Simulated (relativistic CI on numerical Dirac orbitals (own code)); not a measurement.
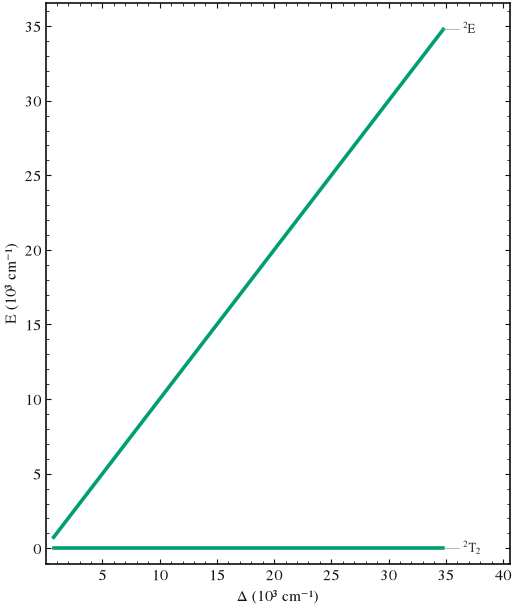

Term energies above the ground term against the cubic field splitting, with B = 740 cm⁻¹, C = 3,100 cm⁻¹. Parametric ligand-field model of a d shell (Racah B and C, crystal field, no spin-orbit coupling), computed by exact diagonalisation. Parity subscripts are left off.

Which d count and geometry does this diagram belong to?

d¹ in an octahedral field (d⁹ in a tetrahedral field gives the same diagram). The ground term is ²T₂ over the whole range. At Δ = 25,900 cm⁻¹ the lowest spin-allowed transitions from ²T₂ go to ²E at 25,900 cm⁻¹ (386 nm).
